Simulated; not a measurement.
# Na on Hf(0001): change of the work function

How does Na on the fcc site change the work function of Hf(0001) as the layer fills?

Method: plane-wave DFT, PBEsol, built-in PAW.

### Step 1. Starting point

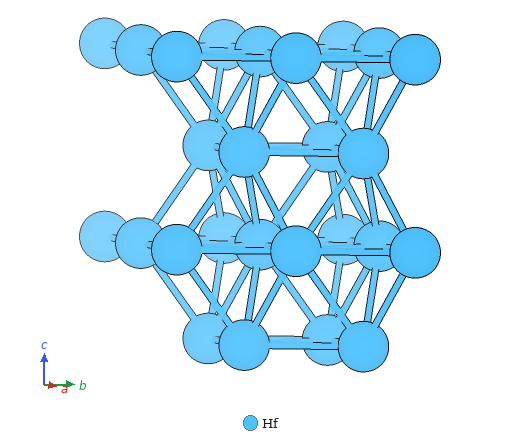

The cell as given, from the side, with the c axis up (hafnium blue). 2×2×1 cells are drawn. Some periodic images of atoms are drawn too.

The cell holds 4 atoms: 4 Hf. Its edges and angles: a = 3.200 Å, b = 3.200 Å, c = 25.594 Å, α = 90.0°, β = 90.0°, γ = 60.0°. Vacuum lies along c.

### Step 2. The clean slab

The bare slab comes first, as the zero from which every change is counted. The two lowest layers are held at bulk places and the upper ones relax. The dipole correction removes the false field that a one-sided slab makes across the periodic vacuum, so each face gets a flat vacuum level of its own.

File input.yaml:

```yaml
crystal:
  lattice:
    - [3.2, 0.0, 0.0]
    - [1.6, 2.7712812921, 0.0]
    - [0.0, 0.0, 25.5936]
  atoms:
    - { symbol: Hf, position: [0.6666666667, 0.6666666667, 0.3516504126] }
    - { symbol: Hf, position: [0.0, 0.0, 0.4505501375] }
    - { symbol: Hf, position: [0.6666666667, 0.6666666667, 0.5494498625] }
    - { symbol: Hf, position: [0.0, 0.0, 0.6483495874] }
kpoints:
  mp_grid: { grid: [11, 11, 1] }
hamiltonian:
  xc: pbesol
scf:
  occupations: { method: fermi_dirac, width: 0.1 }
  convergence: { dr2_threshold: 1.0e-08 }
efield:
  axis: 3
  dipole_correction: true
  ramp_position: 0.97
  ramp_width: 0.06
relax:
  f_tol: 0.02
  max_steps: 60
  constraints: [{ sites: [0, 1] }]
output:
  write_potential: true
  write_density: true
  volumetric_format: npy
```

Run with:

```sh
$ dft run input.yaml --threads 4 --pin off --max-ram 12288MiB --backend cpu --events-out ev --progress --plain --runs-dir out
```

Numbers of over 12 decimals in the logs are rounded to 6 here.

What it wrote:

```text
Engine: dft, aarch64-unknown-linux-gnu
Pseudopotentials: kind: paw
Pseudopotential: Hf, paw, valence charge 26, recommended cutoff 420 eV (normal), Hf.paw
Functional definition: PBEsol
  exchange = pbesol_x
  correlation = pbesol_c
Crystal: 4 atoms, lattice volume = 226.967 Å³
Basis set: ecut = 420 eV, 4501 PW (Γ), exchange–correlation on 48×48×360 points (8 copies of the dense FFT grid, shifted against one another)
Bands: 63, of which v1, the nominal top of the filled ones, is band 52 counted from 1 (51 counted from 0)
Symmetry: 6 space group operations
k-points: 16 of 121 (time reversal used)
Non-local potential: Hf, projectors of the file, l = 0: 3, l = 1: 2, l = 2: 2, l = 3: 3
PAW form: soft (Blöchl's): semilocal exchange-correlation on the pseudo side does not see the compensation charge
PAW frozen core: Hf, regenerated for the run's functional, and the local potential with it (the file was generated under x = pbe(κ = 0.804, μ = 0.219515), c = pbe(β = 0.066725))
PAW one-centre angular grid: Hf, 590 points (default); XC on 64 Gauss nodes
Initial density: superposition of atomic densities (neutral atoms: chi_scale 0, normalization atom), corrected by the library's trained network
Initial wavefunctions: pseudopotential atomic-orbital guess
Functional: x = pbesol(κ = 0.804, μ = 0.123457), c = pbesol(β = 0.046)
SCF iter   1: F=—  HF=-62389.974376 eV  |F-HF|=—  |Δ(HF+E_count)|=         —  Δρ=7.48e-3  dr2=3.00e0  ethr=1.77e-3  p=0.000 e·Å  D=2.71e-14 V/Å  ΔV_dip=-0.00 eV  dr2_dipole=1.76e-8  V_vac-E_F(+/−)=4.62/4.62 eV  ⟨swp⟩=5.5  Hψ=3316  notcnv=0
efield: sawtooth ramp at fractional position 0.9700 (set: `efield.ramp_position`, or a place that a band, a saddle search or an elastic batch's reference lends), width 0.0600; the density the first Hamiltonian is built on has a dipole p = 0.000 e·Å; the dipole correction subtracts the counter field D = 2.71e-14 V/Å, which shifts the + side's vacuum level by -0.00 eV against the − side's; the planar-averaged density in the ramp window peaks in size at 2.6e-5 e/Å³
preconditioner: auto → LDOS  [metal: Δε(μ)=0.007 eV  Ē_g=17.039 eV  σ=0.100 eV  W_gap=0.02  n_scr=60 (ndim 8)  ℏωp=24.1 eV  f_vac=0.553  D(μ)=6.13/eV (n_scr^D=18)  β→1.0]
SCF iter   2: F=—  HF=-62389.899409 eV  |F-HF|=—  |Δ(HF+E_count)|=   7.50e-2  Δρ=2.58e-3  dr2=1.12e-1  ethr=1.77e-3  p=0.000 e·Å  D=1.61e-5 V/Å  ΔV_dip=-0.00 eV  dr2_dipole=3.58e-9  V_vac-E_F(+/−)=4.41/4.41 eV  ⟨swp⟩=2.0  Hψ=1285  notcnv=0  defer=4
SCF iter   3: F=—  HF=-62389.893549 eV  |F-HF|=—  |Δ(HF+E_count)|=   5.86e-3  Δρ=1.43e-3  dr2=1.69e-2  ethr=1.08e-4  p=0.000 e·Å  D=3.67e-6 V/Å  ΔV_dip=-0.00 eV  dr2_dipole=1.52e-7  V_vac-E_F(+/−)=4.46/4.46 eV  ⟨swp⟩=2.0  Hψ=1943  notcnv=0  defer=4
SCF iter   4: F=—  HF=-62389.891351 eV  |F-HF|=—  |Δ(HF+E_count)|=   2.20e-3  Δρ=3.35e-4  dr2=1.14e-3  ethr=1.62e-5  p=0.000 e·Å  D=3.18e-6 V/Å  ΔV_dip=-0.00 eV  dr2_dipole=4.80e-10  V_vac-E_F(+/−)=4.44/4.44 eV  ⟨swp⟩=2.0  Hψ=1806  notcnv=0  defer=4
SCF iter   5: F=—  HF=-62389.891379 eV  |F-HF|=—  |Δ(HF+E_count)|=   2.83e-5  Δρ=1.48e-4  dr2=8.72e-5  ethr=1.10e-6  p=0.000 e·Å  D=2.26e-6 V/Å  ΔV_dip=-0.00 eV  dr2_dipole=3.41e-9  V_vac-E_F(+/−)=4.44/4.44 eV  ⟨swp⟩=2.0  Hψ=1571  notcnv=0  defer=4
SCF iter   6: F=—  HF=-62389.891408 eV  |F-HF|=—  |Δ(HF+E_count)|=   2.89e-5  Δρ=5.95e-5  dr2=1.18e-5  ethr=8.39e-8  p=0.000 e·Å  D=1.58e-6 V/Å  ΔV_dip=-0.00 eV  dr2_dipole=4.39e-10  V_vac-E_F(+/−)=4.44/4.44 eV  ⟨swp⟩=2.2  Hψ=1663  notcnv=0  defer=4
SCF iter   7: F=—  HF=-62389.891427 eV  |F-HF|=—  |Δ(HF+E_count)|=   1.88e-5  Δρ=2.01e-5  dr2=9.86e-7  ethr=1.14e-8  p=0.000 e·Å  D=8.52e-7 V/Å  ΔV_dip=-0.00 eV  dr2_dipole=8.99e-11  V_vac-E_F(+/−)=4.43/4.43 eV  ⟨swp⟩=2.6  Hψ=1839  notcnv=0  defer=4
SCF iter   8: F=—  HF=-62389.891294 eV  |F-HF|=—  |Δ(HF+E_count)|=   1.33e-4  Δρ=7.94e-6  dr2=3.69e-7  ethr=9.48e-10  p=0.000 e·Å  D=4.88e-7 V/Å  ΔV_dip=-0.00 eV  dr2_dipole=6.12e-11  V_vac-E_F(+/−)=4.43/4.43 eV  ⟨swp⟩=2.3  Hψ=1910  notcnv=0  defer=4
SCF iter   9: F=—  HF=-62389.891294 eV  |F-HF|=—  |Δ(HF+E_count)|=   3.31e-7  Δρ=2.86e-6  dr2=1.85e-8  ethr=3.55e-10  p=0.000 e·Å  D=3.11e-7 V/Å  ΔV_dip=-0.00 eV  dr2_dipole=5.53e-12  V_vac-E_F(+/−)=4.43/4.43 eV  ⟨swp⟩=2.0  Hψ=1595  notcnv=0  defer=4
SCF iter  10: F=-62389.891294 eV  HF=-62389.891294 eV  |F-HF|=2.38e-8  |Δ(HF+E_count)|=   8.04e-8  Δρ=1.25e-6  dr2=3.98e-9  ethr=9.62e-12  p=0.000 e·Å  D=1.93e-7 V/Å  ΔV_dip=-0.00 eV  dr2_dipole=9.66e-16  V_vac-E_F(+/−)=4.43/4.43 eV  ⟨swp⟩=9.9  Hψ=8037  notcnv=0
SCF 1 converged in 10 iterations: F = -62389.891294 eV  dr2 = 3.98e-9
  greatest PAW one-centre occupation: 0.998 electrons in one spin orbital (limit 2), on the Hf atom at site 0 (counted from 0), in its partial waves of l = 3
relax step   1: F+E_penalty+E_count = -62389.89129406 eV  Δ(F+E_penalty+E_count) = +0.000e0 eV  max|allowed force component| = 8.354e-1 eV/Å  Δτ_max = 0.0000 Å  (10 SCF iters, accepted)
Initial density: handed on by an earlier stage of this run
Initial wavefunctions: those handed on with the density
iter 1 solved again at ethr=1.52e-3 eV; its pass at ethr=3.10e-3 eV (dr2=1.58e0 eV) is discarded
SCF iter   1: F=—  HF=-62390.088606 eV  |F-HF|=—  |Δ(HF+E_count)|=         —  Δρ=8.47e-3  dr2=1.70e0  ethr=1.52e-3  p=0.000 e·Å  D=1.91e-7 V/Å  ΔV_dip=-0.00 eV  dr2_dipole=1.77e-1  V_vac-E_F(+/−)=4.46/4.46 eV  ⟨swp⟩=1.0  Hψ=3349  notcnv=0  defer=5
efield: sawtooth ramp at fractional position 0.9700 (set: `efield.ramp_position`, or a place that a band, a saddle search or an elastic batch's reference lends), width 0.0600; the density the first Hamiltonian is built on has a dipole p = 0.000 e·Å; the dipole correction subtracts the counter field D = 1.91e-7 V/Å, which shifts the + side's vacuum level by -0.00 eV against the − side's; the planar-averaged density in the ramp window peaks in size at 1.3e-7 e/Å³
preconditioner: auto → LDOS  [metal: Δε(μ)=0.059 eV  Ē_g=17.070 eV  σ=0.100 eV  W_gap=0.15  n_scr=60 (ndim 8)  ℏωp=24.1 eV  f_vac=0.561  D(μ)=4.99/eV (n_scr^D=16)  β→1.0]
SCF iter   2: F=—  HF=-62389.999216 eV  |F-HF|=—  |Δ(HF+E_count)|=   8.94e-2  Δρ=5.90e-3  dr2=3.64e-1  ethr=1.52e-3  p=0.015 e·Å  D=1.19e-2 V/Å  ΔV_dip=-0.31 eV  dr2_dipole=2.10e-5  V_vac-E_F(+/−)=4.13/4.44 eV  ⟨swp⟩=3.1  Hψ=1664  notcnv=0  defer=5
SCF iter   3: F=—  HF=-62389.958338 eV  |F-HF|=—  |Δ(HF+E_count)|=   4.09e-2  Δρ=2.39e-3  dr2=3.66e-2  ethr=3.50e-4  p=0.007 e·Å  D=5.90e-3 V/Å  ΔV_dip=-0.15 eV  dr2_dipole=8.64e-4  V_vac-E_F(+/−)=4.30/4.45 eV  ⟨swp⟩=2.9  Hψ=2067  notcnv=0  defer=8
[...]
SCF iter   6: F=—  HF=-62389.985412 eV  |F-HF|=—  |Δ(HF+E_count)|=   1.17e-5  Δρ=3.02e-5  dr2=4.28e-6  ethr=1.01e-7  p=0.003 e·Å  D=2.58e-3 V/Å  ΔV_dip=-0.07 eV  dr2_dipole=9.17e-7  V_vac-E_F(+/−)=4.39/4.45 eV  ⟨swp⟩=2.1  Hψ=1583  notcnv=0  defer=7
SCF iter   7: F=—  HF=-62389.985288 eV  |F-HF|=—  |Δ(HF+E_count)|=   1.24e-4  Δρ=1.16e-5  dr2=6.72e-7  ethr=4.12e-9  p=0.003 e·Å  D=2.43e-3 V/Å  ΔV_dip=-0.06 eV  dr2_dipole=5.59e-9  V_vac-E_F(+/−)=4.39/4.45 eV  ⟨swp⟩=2.3  Hψ=1744  notcnv=0  defer=7
SCF iter   8: F=—  HF=-62389.985288 eV  |F-HF|=—  |Δ(HF+E_count)|=   4.90e-7  Δρ=4.38e-6  dr2=2.57e-7  ethr=6.46e-10  p=0.003 e·Å  D=2.34e-3 V/Å  ΔV_dip=-0.06 eV  dr2_dipole=4.78e-8  V_vac-E_F(+/−)=4.39/4.45 eV  ⟨swp⟩=2.2  Hψ=1619  notcnv=0  defer=7
SCF iter   9: F=—  HF=-62389.985288 eV  |F-HF|=—  |Δ(HF+E_count)|=   4.94e-8  Δρ=1.63e-6  dr2=2.05e-8  ethr=2.47e-10  p=0.003 e·Å  D=2.30e-3 V/Å  ΔV_dip=-0.06 eV  dr2_dipole=2.76e-10  V_vac-E_F(+/−)=4.39/4.45 eV  ⟨swp⟩=2.6  Hψ=1611  notcnv=0  defer=7
SCF iter  10: F=-62389.985288 eV  HF=-62389.985288 eV  |F-HF|=1.68e-9  |Δ(HF+E_count)|=   1.28e-8  Δρ=8.68e-7  dr2=3.76e-9  ethr=9.62e-12  p=0.003 e·Å  D=2.28e-3 V/Å  ΔV_dip=-0.06 eV  dr2_dipole=5.57e-12  V_vac-E_F(+/−)=4.39/4.45 eV  ⟨swp⟩=10.7  Hψ=8216  notcnv=0
SCF 3 converged in 10 iterations: F = -62389.985288 eV  dr2 = 3.76e-9
relax step   3: F+E_penalty+E_count = -62389.98528848 eV  Δ(F+E_penalty+E_count) = -3.274e-2 eV  max|allowed force component| = 1.518e-1 eV/Å  Δτ_max = 0.0745 Å  (10 SCF iters, accepted)
SCF iter   1: F=—  HF=-62389.988183 eV  |F-HF|=—  |Δ(HF+E_count)|=         —  Δρ=8.59e-4  dr2=3.04e-2  ethr=2.91e-4  p=0.003 e·Å  D=2.28e-3 V/Å  ΔV_dip=-0.06 eV  dr2_dipole=6.63e-3  V_vac-E_F(+/−)=4.39/4.45 eV  ⟨swp⟩=2.0  Hψ=1439  notcnv=0  defer=7
efield: sawtooth ramp at fractional position 0.9700 (set: `efield.ramp_position`, or a place that a band, a saddle search or an elastic batch's reference lends), width 0.0600; the density the first Hamiltonian is built on has a dipole p = 0.003 e·Å; the dipole correction subtracts the counter field D = 2.28e-3 V/Å, which shifts the + side's vacuum level by -0.06 eV against the − side's; the planar-averaged density in the ramp window peaks in size at 1.3e-7 e/Å³
preconditioner: auto → LDOS  [metal: Δε(μ)=0.039 eV  Ē_g=17.013 eV  σ=0.100 eV  W_gap=0.10  n_scr=60 (ndim 8)  ℏωp=24.1 eV  f_vac=0.557  D(μ)=5.48/eV (n_scr^D=16)  β→1.0]
SCF iter   2: F=—  HF=-62389.987129 eV  |F-HF|=—  |Δ(HF+E_count)|=   1.05e-3  Δρ=5.04e-4  dr2=1.90e-3  ethr=2.92e-5  p=0.004 e·Å  D=2.79e-3 V/Å  ΔV_dip=-0.07 eV  dr2_dipole=1.31e-5  V_vac-E_F(+/−)=4.38/4.45 eV  ⟨swp⟩=2.0  Hψ=1229  notcnv=0  defer=7
SCF iter   3: F=—  HF=-62389.986982 eV  |F-HF|=—  |Δ(HF+E_count)|=   1.47e-4  Δρ=2.76e-4  dr2=4.66e-4  ethr=1.83e-6  p=0.003 e·Å  D=2.63e-3 V/Å  ΔV_dip=-0.07 eV  dr2_dipole=9.03e-7  V_vac-E_F(+/−)=4.39/4.45 eV  ⟨swp⟩=2.0  Hψ=1771  notcnv=0  defer=7
SCF iter   4: F=—  HF=-62389.986893 eV  |F-HF|=—  |Δ(HF+E_count)|=   8.85e-5  Δρ=4.97e-5  dr2=1.58e-5  ethr=4.48e-7  p=0.003 e·Å  D=2.75e-3 V/Å  ΔV_dip=-0.07 eV  dr2_dipole=7.87e-9  V_vac-E_F(+/−)=4.38/4.45 eV  ⟨swp⟩=2.0  Hψ=1744  notcnv=0  defer=7
SCF iter   5: F=—  HF=-62389.986903 eV  |F-HF|=—  |Δ(HF+E_count)|=   1.02e-5  Δρ=2.10e-5  dr2=4.05e-6  ethr=1.52e-8  p=0.004 e·Å  D=2.83e-3 V/Å  ΔV_dip=-0.07 eV  dr2_dipole=1.16e-6  V_vac-E_F(+/−)=4.38/4.45 eV  ⟨swp⟩=2.0  Hψ=1610  notcnv=0  defer=7
SCF iter   6: F=—  HF=-62389.986775 eV  |F-HF|=—  |Δ(HF+E_count)|=   1.28e-4  Δρ=5.84e-6  dr2=1.54e-7  ethr=3.89e-9  p=0.004 e·Å  D=2.86e-3 V/Å  ΔV_dip=-0.07 eV  dr2_dipole=7.40e-8  V_vac-E_F(+/−)=4.38/4.45 eV  ⟨swp⟩=2.1  Hψ=1471  notcnv=0  defer=7
SCF iter   7: F=—  HF=-62389.986775 eV  |F-HF|=—  |Δ(HF+E_count)|=   2.09e-7  Δρ=2.04e-6  dr2=1.36e-8  ethr=1.48e-10  p=0.004 e·Å  D=2.89e-3 V/Å  ΔV_dip=-0.07 eV  dr2_dipole=4.25e-9  V_vac-E_F(+/−)=4.38/4.45 eV  ⟨swp⟩=2.2  Hψ=1687  notcnv=0  defer=7
SCF iter   8: F=-62389.986775 eV  HF=-62389.986775 eV  |F-HF|=2.38e-9  |Δ(HF+E_count)|=   2.26e-8  Δρ=6.67e-7  dr2=6.91e-9  ethr=9.62e-12  p=0.004 e·Å  D=2.90e-3 V/Å  ΔV_dip=-0.07 eV  dr2_dipole=1.74e-9  V_vac-E_F(+/−)=4.38/4.45 eV  ⟨swp⟩=10.2  Hψ=8120  notcnv=0
SCF 4 converged in 8 iterations: F = -62389.986775 eV  dr2 = 6.91e-9
relax step   4: F+E_penalty+E_count = -62389.98677525 eV  Δ(F+E_penalty+E_count) = -1.487e-3 eV  max|allowed force component| = 1.734e-2 eV/Å  Δτ_max = 0.0171 Å  (8 SCF iters, accepted)
NSCF: frozen V_eff on 16 k-points
the band table was solved once a step of the walk had ended and its energy, with any forces and stress, was formed, with the checks that follow a solve (4626 applications of the Hamiltonian). They found nothing against the state; the energy, forces and stress were not computed again (output.eigenvalues in the input reference)
WARN: The output density's exchange-correlation potential varies sharply where the density is thin. Do not read a vacuum level from v_tot or v_xc, or from such a field of the output density. On a cell that repeats whose density bears no net charge and no dipole along the vacuum's axis use v_es (v_loc + v_h of the components); under efield.dipole_correction with no amplitude use v_es + v_field, which holds any externa [...]
SCF converged after 8 iterations
Free energy (F): -62389.986775 eV
Harris-Foulkes:  -62389.986775 eV  (|F-HF|=2.38e-9)
Internal energy: -62389.805389 eV  (E = F + TS)
E sigma→0 (E₀):  -62389.896082 eV
Entropy (-TS):   -0.181386 eV (-45.346 meV/atom)
Fermi energy:    5.209116 eV
Dipole field:    D = 0.002847 V/Å  (p = 0.003571 e·Å, saw-weighted, corrected)
Work function:   Φ+ = 4.3799 eV   Φ− = 4.4528 eV
Levels:          The Fermi level and band energies are counted from a zero that moves with the ramp; work functions are not
--- Per-component energies (eV) ---
  E_band       = -1381.872035
  E_kinetic    = 1695.040709
  E_local      = -201465.090014  (includes V_loc(G=0)·N_el)
  E_nonlocal   = -4955.113991
  E_hartree    = 99363.510301
  E_xc         = -1188.174700
  E_vxc        = -1060.010989  (∫ρ·V_xc dr)
  E_paw        = -27228.835390  (= ΣΔE_a)
  E_vpaw       = 5676.277630  (= ΣTr[D̂ρ^β])
  E_aug_tail   = -0.000005  (compensation charges beyond the density's cutoff)
  E_efield     = 0.000005  (sawtooth field / dipole correction)
  E_vefield    = 0.008284  (∫n·V_field dr)
  E_ewald      = 71383.853329
  E_core_change = 5.004366  (= ΣΔE_core)
  E_smearing   = -0.181386  (= −TS)
  E_closure    = 0.000000  (closes the sum)
  Σ components = -62389.986775   (vs F -62389.986775, Δ=0.00e0)
--- Forces (eV/Å), atoms counted from 1 ---
  atom   1  Hf    -0.00000000     0.00000000     0.90013291
  atom   2  Hf     0.00000000    -0.00000000    -0.88841180
  atom   3  Hf    -0.00000000     0.00000000    -0.01733825
  atom   4  Hf     0.00000000    -0.00000000     0.00566229
  max |Σ_I F_I| component: 4.52e-5 eV/Å
--- Band table (eV; the first three rows and the last of 16) ---
  k-point 0: bands = [... 48 lower, 4.9863, 5.2374, 5.7401, 5.9959, 6.2063, 6.2063, 6.3168, 6.3168, ... 7 higher]
  k-point 1: bands = [... 48 lower, 4.8782, 5.1667, 5.5192, 5.7660, 6.0282, 6.1069, 6.3889, 6.4347, ... 7 higher]
  k-point 2: bands = [... 48 lower, 4.5029, 4.7976, 4.9872, 5.3689, 5.5244, 5.8859, 6.2654, 6.5652, ... 7 higher]
  k-point 15: bands = [... 48 lower, 3.7945, 4.1738, 4.2933, 5.0136, 5.1961, 5.4670, 5.4815, 5.6903, ... 7 higher]
--- Relaxed structure (4 steps of the walk, 4 accepted, 0 SCFs on fresh bases) ---
  F+E_penalty+E_count = -62389.98677525 eV   max|allowed force component| = 1.734e-2 eV/Å
  atoms:
    - { symbol: Hf, position: [0.666667, 0.666667, 0.3516504126] }
    - { symbol: Hf, position: [0.0, 0.0, 0.4505501375] }
    - { symbol: Hf, position: [0.666667, 0.666667, 0.551250] }
    - { symbol: Hf, position: [0, 0, 0.642183] }
```

The job ended after 20 s (4 threads of Arm Neoverse V2, shared host; peak memory 0.69 GiB; 76 s of CPU time).

Step by step:

| step | energy less that of the first step (eV) | largest force component (eV/Å) |
| --- | --- | --- |
| 1 | 0.0000 | 0.8354 |
| 2 | -0.0613 | 0.8080 |
| 3 | -0.0940 | 0.1518 |
| 4 | -0.0955 | 0.0173 |

The run keeps the 6 symmetry operations that it works with, so distortions that break them were not tested.

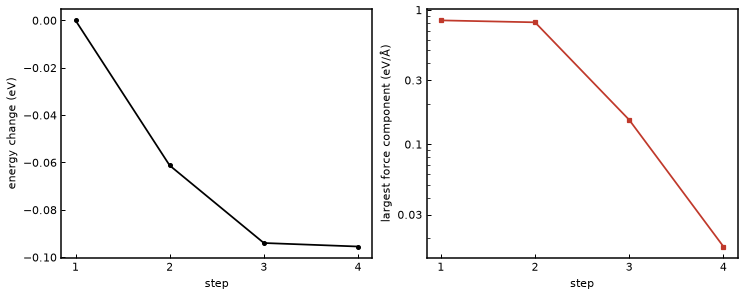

Energy and largest force along the relaxation.

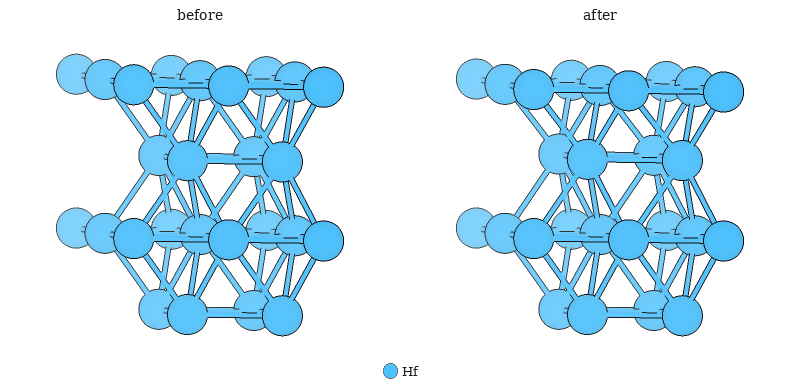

The structure before and after the relaxation, drawn at the same scale.

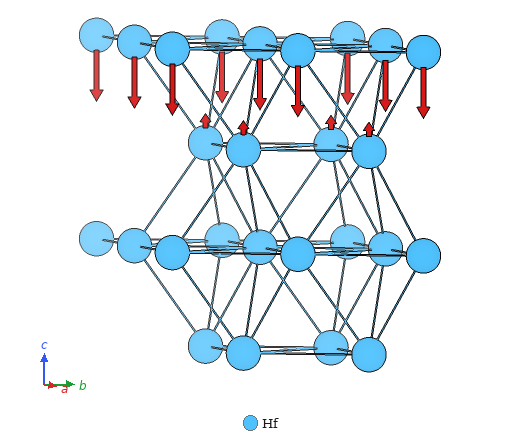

Displacements in the relaxation, exaggerated; the longest in the cell stands for 0.16 Å. 2×2×1 cells are drawn. Some periodic images of atoms are drawn too.

The atoms that moved most (Å):

| atom | dx | dy | dz | length |
| --- | --- | --- | --- | --- |
| Hf4 | 0.000 | 0.000 | -0.158 | 0.158 |
| Hf3 | 0.000 | 0.000 | 0.046 | 0.046 |

The relaxed structure:

```xyz
4
Lattice="3.2000 0.0000 0.0000 1.6000 2.7713 0.0000 0.0000 0.0000 25.5936" Properties=species:S:1:pos:R:3
Hf    3.2000    1.8475    9.0000
Hf    0.0000    0.0000   11.5312
Hf    3.2000    1.8475   14.1085
Hf    0.0000    0.0000   16.4358
```

This step gave:

```yaml
energy_at_zero_smearing: -62389.8961 eV
work_function_upper_face: 4.380 eV
work_function_lower_face: 4.453 eV
dipole_along_the_normal: 0.003571 e·Å
step_between_the_vacuum_levels: -0.07287 eV
```

Running mean over 2.5312 Å of the planar mean; the ramp of the sawtooth is left out. Table of electron's electrostatic potential energy less the Fermi level by z:

| z (Å) | electron's electrostatic potential energy less the Fermi level (eV) |
| --- | --- |
| 4 | 4.45 |
| 6 | 4.21 |
| 8 | -3.95 |
| 10 | -7.18 |
| 12 | -7.09 |
| 14 | -7.20 |
| 16 | -7.92 |
| 18 | -0.0759 |
| 20 | 4.31 |
| 22 | 4.38 |

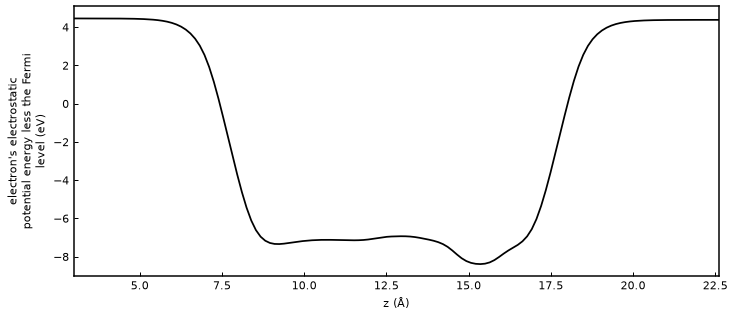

Electron's electrostatic potential energy less the Fermi level, plotted against z.

The relaxation took 4 steps and lowered the energy by 0.095 eV; the largest force on the free atoms ends at 0.017 eV/Å.

The work function of the upper face is 4.38 eV.

(Part 1 of 6 ends here.)

[Logs are printed without paths, hosts, clocks, repeated set-up lines and the standing remarks that a program may print on its own settings, such as how far it seeks lower states.]

[Hosts, paths, dates, database ids (printed as entryN), source tags and the programs' standing remarks are cut or masked in the printed files.]

[Maps of the electrostatic potential energy from the program leave out the sawtooth potential of an applied field or a dipole correction, so their vacuum need not be flat; planar profiles and work functions include it.]
